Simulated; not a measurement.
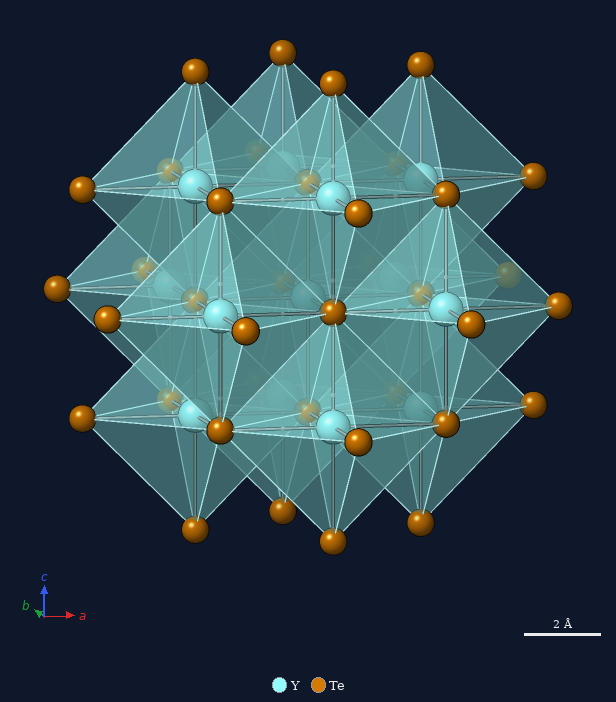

Figure 1. The structure (polyhedral view of the cell 4 times as large as that of the calculation, set on its symmetry axes, seen slightly off an axis; polyhedra are completed across the faces of the cell). An atom can appear more than once, as a periodic image.

## Single-point calculation of YTe

System: YTe (Fm-3m, 2 atoms in the cell).
Method: DFT, PBE, plane waves, PAW, no spin polarisation.

The structure was built on a prototype by a generator; it need not be a known phase.

Input file:
```yaml
crystal:
  lattice:
    - [0.0, 3.0474995183, 3.0474995183]
    - [3.0474995183, 0.0, 3.0474995183]
    - [3.0474995183, 3.0474995183, 0.0]
  atoms:
    - { symbol: "Y", position: [0.5, 0.5, 0.5] }
    - { symbol: Te, position: [0.0, 0.0, 0.0] }
basis:
  ecutwfc: 420
  ecutrho_ratio: 4
kpoints:
  mp_grid: { grid: [6, 6, 6] }
hamiltonian:
  xc: pbe
scf:
  occupations: { method: gaussian, width: 0.05 }
  n_extra_bands: 4
  algorithm: direct_min
output:
  forces: true
  stress: true
  write_density: true
  write_potential: true
  elf: true
  volumetric_format: npy
```

Command:
```bash
dft run input.yaml --threads 4 --pin off --max-ram 8192MiB --backend cpu --events-out ev --progress --plain --runs-dir out
```

The program's output:
```
scf.n_extra_bands = 4 over 14 filled bands (N_el = 27.0): the run solves 18 bands
Engine: dft, aarch64-unknown-linux-gnu
Pseudopotentials: kind: paw
Pseudopotential: Y, paw, valence charge 11, recommended cutoff 420 eV (normal), Y.paw
Pseudopotential: Te, paw, valence charge 16, recommended cutoff 420 eV (normal), Te.paw
Functional definition: PBE
  parameter kappa = 0.804
  parameter beta = 0.06672455060314922
  exchange = pbe_x(kappa = kappa, mu = beta*pi^2/3)
  correlation = pbe_c(beta = beta)
Crystal: 2 atoms, lattice volume = 56.606 Å³
Basis set: ecut = 420 eV, 1067 PW (Γ), exchange–correlation on 60×60×60 points (8 copies of the dense FFT grid, shifted against one another)
Bands: 18, of which v1, the nominal top of the filled ones, is band 14 counted from 1 (13 counted from 0)
Symmetry: 48 space group operations
Space group: Fm-3m (ITA 225), of the structure as read, at distance tolerance 3.8e-5 Å
k-points: 16 of 216
Non-local potential: Y, projectors of the file, l = 0: 3, l = 1: 2, l = 2: 2, l = 3: 1
Non-local potential: Te, projectors of the file, l = 0: 2, l = 1: 2, l = 2: 2, l = 3: 2
PAW form: soft (Blöchl's): semilocal exchange-correlation on the pseudo side does not see the compensation charge
PAW one-centre angular grid: Y, 590 points (default); XC on 64 Gauss nodes
PAW one-centre angular grid: Te, 590 points (default); XC on 64 Gauss nodes
Initial density: superposition of atomic densities (neutral atoms: chi_scale 0, normalization atom), corrected by the library's trained network
Initial wavefunctions: pseudopotential atomic-orbital guess
Functional: x = pbe(κ = 0.804, μ = 0.2195149727645171), c = pbe(β = 0.06672455060314922)
SCF iter   1: F=—  HF=-10831.259190 eV  |F-HF|=—  |Δ(HF+E_count)|=         —  Δρ=1.08e-3  dr2=9.00e-4  ethr=1.77e-3  ⟨swp⟩=6.1  Hψ=1146  notcnv=1
preconditioner: auto → none  [insulator: Δε(μ)=0.095 eV  Ē_g=7.654 eV  σ=0.050 eV  W_gap=0.70  n_scr=14 (ndim 8)  ℏωp=14.8 eV  f_vac=0.000  D(μ)=0.89/eV (n_scr^D=0)  ε∞_Penn≈4.7]
SCF iter   2: F=—  HF=-10831.259741 eV  |F-HF|=—  |Δ(HF+E_count)|=   5.51e-4  Δρ=3.62e-4  dr2=1.11e-4  ethr=3.33e-6  ⟨swp⟩=4.4  Hψ=811  notcnv=0  defer=1
iter 3 solved again at ethr=2.29e-8 eV; its pass at ethr=4.11e-7 eV (dr2=6.19e-6 eV) is discarded
SCF iter   3: F=—  HF=-10831.259692 eV  |F-HF|=—  |Δ(HF+E_count)|=   4.82e-5  Δρ=1.03e-4  dr2=6.25e-6  ethr=2.29e-8  ⟨swp⟩=3.1  Hψ=1243  notcnv=0  defer=1
SCF iter   4: F=-10831.259689 eV  HF=-10831.259689 eV  |F-HF|=9.46e-9  |Δ(HF+E_count)|=   3.74e-6  Δρ=4.31e-6  dr2=1.11e-8  ethr=2.29e-8  ⟨swp⟩=2.3  Hψ=515  notcnv=0  defer=1
SCF 1 converged in 4 iterations: F = -10831.259689 eV  dr2 = 1.11e-8
  Residual-converged pass: ⟨swp⟩=7.8  Hψ=1578  notcnv=0  max |occ|·‖R‖ = 8.9e-9 eV (tolerance 1.0e-8 eV)  dr2=1.50e-8  dr2_onsite=2.07e-9  max |Δocc| = 7.8e-9
  greatest PAW one-centre occupation: 0.998 electrons in one spin orbital (limit 2), on the Te atom at site 1 (counted from 0), in its partial waves of l = 2
SCF converged after 4 iterations
Stability not checked: this state was not tested for a lower state beside it, because a direct minimisation reached the state, and no test of it is asked (direct_minimisation; see scf.lower_state_search)
Free energy (F): -10831.259689 eV
Harris-Foulkes:  -10831.259689 eV  (|F-HF|=9.46e-9)
Internal energy: -10831.258576 eV  (E = F + TS)
E sigma→0 (E₀):  -10831.259132 eV
Entropy (-TS):   -0.001113 eV (-0.557 meV/atom)
Fermi energy:    12.405833 eV
--- Per-component energies (eV) ---
  E_band       = -327.395126
  E_kinetic    = 488.857547
  E_local      = -1738.553710  (includes V_loc(G=0)·N_el)
  E_nonlocal   = -259.784663
  E_hartree    = 961.310176
  E_xc         = -299.494049
  E_vxc        = -305.897957  (∫ρ·V_xc dr)
  E_paw        = -7488.663953  (= ΣΔE_a)
  E_vpaw       = -434.637552  (= ΣTr[D̂ρ^β])
  E_aug_tail   = -0.000202  (compensation charges beyond the density's cutoff)
  E_ewald      = -2494.929721
  E_smearing   = -0.001113  (= −TS)
  E_closure    = -0.000000  (closes the sum)
  Σ components = -10831.259689   (vs F -10831.259689, Δ=0.00e0)
--- Forces (eV/Å), atoms counted from 1 ---
  atom   1  Y      0.00000000    -0.00000000     0.00000000
  atom   2  Te    -0.00000000     0.00000000     0.00000000
  max |Σ_I F_I| component: 3.52e-29 eV/Å
--- Stress (GPa, compression-positive) ---
        2.464464       0.000000      -0.000000
        0.000000       2.464464      -0.000000
        0.000000       0.000000       2.464464
  P = ⅓ Tr σ = 2.4645 GPa (24.645 kbar)
--- Band table (eV; the first three rows and the last of 16) ---
  k-point 0: bands = ["-31.4431", "-25.5154", "-25.5154", "-25.4875", "-25.4875", "-25.4875", "-11.4425", "-11.4425", "-11.4425", "-0.9105", "10.1360", "10.1360", "10.1360", "12.0837", "12.0837", "12.0837", "12.6867", "12.6867"]
  k-point 1: bands = ["-31.4414", "-25.5156", "-25.5156", "-25.4873", "-25.4872", "-25.4872", "-11.4785", "-11.4430", "-11.4430", "-0.6693", "8.6097", "9.3631", "9.3631", "12.3857", "12.4805", "12.4805", "13.8693", "13.8693"]
  k-point 2: bands = ["-31.4380", "-25.5160", "-25.5160", "-25.4871", "-25.4866", "-25.4866", "-11.5489", "-11.4442", "-11.4442", "-0.1136", "6.7716", "8.4952", "8.4952", "12.8929", "13.3871", "13.3871", "15.8511", "15.9513"]
  k-point 15: bands = ["-31.4355", "-25.5151", "-25.5129", "-25.4874", "-25.4860", "-25.4853", "-11.5318", "-11.5006", "-11.4866", "0.0456", "7.4056", "8.0136", "8.1051", "12.0068", "13.8045", "14.1401", "14.9054", "14.9373"]
```

File rho_z.tsv:
```
# z_ang	rho[e/angstrom^3]
# format = dft-planar-average/11
# lattice	0.000000000	3.047499518	3.047499518
# lattice	3.047499518	0.000000000	3.047499518
# lattice	3.047499518	3.047499518	0.000000000
# sites	2
# site	39	3.047499518	3.047499518	3.047499518
# site	52	0.000000000	0.000000000	0.000000000
0.000000	9.760360e-1
0.143661	9.307412e-1
0.287321	8.083584e-1
0.430982	6.440434e-1
0.574642	4.808242e-1
0.718303	3.538361e-1
0.861963	2.788672e-1
1.005624	2.506356e-1
1.149284	2.546808e-1
1.292945	2.818585e-1
1.436605	3.279605e-1
1.580266	3.844685e-1
1.723926	4.381418e-1
1.867587	4.781248e-1
2.011247	5.005211e-1
2.154908	5.073277e-1
2.298568	5.005211e-1
2.442229	4.781248e-1
2.585889	4.381418e-1
2.729550	3.844685e-1
2.873210	3.279605e-1
3.016871	2.818585e-1
3.160531	2.546808e-1
3.304192	2.506356e-1
3.447852	2.788672e-1
3.591513	3.538361e-1
3.735173	4.808242e-1
3.878834	6.440434e-1
4.022494	8.083584e-1
4.166155	9.307412e-1
```

File v_z.tsv:
```
# z_ang	v_es[eV]	v_tot[eV]
# format = dft-planar-average/11
# xc	pbe
# density_cutoff_ev	1680
# datasets	Y=:simpson_from_first_knot:soft	Te=:simpson_from_first_knot:soft
# lattice	0.000000000	3.047499518	3.047499518
# lattice	3.047499518	0.000000000	3.047499518
# lattice	3.047499518	3.047499518	0.000000000
# sites	2
# site	39	3.047499518	3.047499518	3.047499518
# site	52	0.000000000	0.000000000	0.000000000
0.000000	1.192670e1	1.288966e0
0.143661	1.163090e1	1.029104e0
0.287321	1.084116e1	3.576259e-1
0.430982	9.804130e0	-4.771980e-1
0.574642	8.801726e0	-1.224899e0
0.718303	8.055431e0	-1.714881e0
0.861963	7.649600e0	-1.925949e0
1.005624	7.462016e0	-2.027877e0
1.149284	7.236189e0	-2.273991e0
1.292945	6.728947e0	-2.879666e0
1.436605	5.875664e0	-3.887707e0
1.580266	4.880756e0	-5.062651e0
1.723926	3.973112e0	-6.137623e0
1.867587	3.263954e0	-6.976654e0
2.011247	2.818238e0	-7.502247e0
2.154908	2.665899e0	-7.680874e0
2.298568	2.818238e0	-7.502247e0
2.442229	3.263954e0	-6.976654e0
2.585889	3.973112e0	-6.137623e0
2.729550	4.880756e0	-5.062651e0
2.873210	5.875664e0	-3.887707e0
3.016871	6.728947e0	-2.879666e0
3.160531	7.236189e0	-2.273991e0
3.304192	7.462016e0	-2.027877e0
3.447852	7.649600e0	-1.925949e0
3.591513	8.055431e0	-1.714881e0
3.735173	8.801726e0	-1.224899e0
3.878834	9.804130e0	-4.771980e-1
4.022494	1.084116e1	3.576259e-1
4.166155	1.163090e1	1.029104e0
```

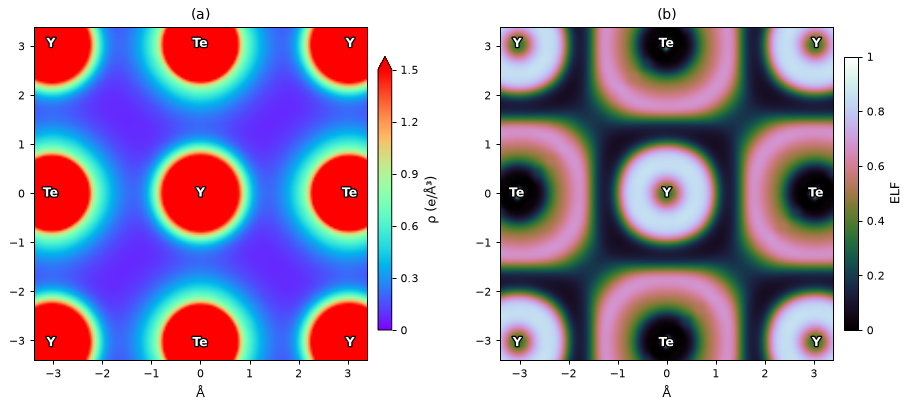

Figure 2. (a) valence charge density (pseudo); (b) electron localisation function on the (001) plane of the conventional cell. Y–Te (3.05 Å): the density is about 0.23 e/Å³ at the midpoint; the ELF is about 0.35 at the midpoint; no shared pair; the contact is polar. Away from the nuclei the density in this plane falls to 0.08 e/Å³ at its lowest. The strong features right at Y lie inside the PAW spheres (semicore, d or f shells) and say nothing about bonding. Core electrons are frozen (PAW), so the fields are smoothed inside the atomic spheres.

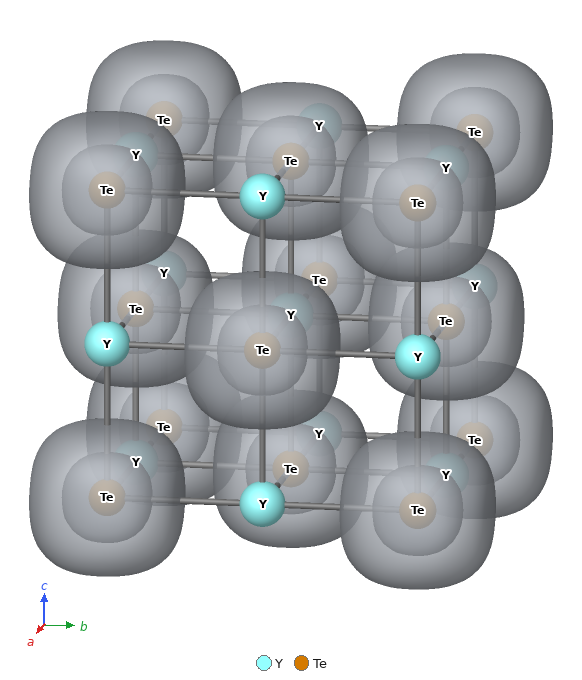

Figure 3. Isosurface of the electron localisation function at 0.5 (grey), seen slightly off an axis. Core shells and regions of very low density are left out. Sticks mark near contacts. The outline is the cell set on symmetry axes. Along the contacts the grid gives the following. Y–Te (3.05 Å): the ELF is about 0.35 at the midpoint; a polar contact without a shared pair, in a metal.

Results in brief:

```csv
quantity,value
outcome,converged
space group (tolerance 0.01 Å),Fm-3m (225)
electrons treated,27
free energy,−10831.2597 eV
Fermi energy,12.406 eV
pressure,2.46 GPa
largest force (length of the vector),under 0.001 eV/Å
hardware,"4 threads of Arm Neoverse V2, 24 GiB of memory available, shared host"
wall time,0.71 s (CPU time 2.3 s)
peak memory,0.33 GiB
```

Notes:

Settings chosen away from the usual ones: scf.n_extra_bands = 4, scf.algorithm = "direct_min".
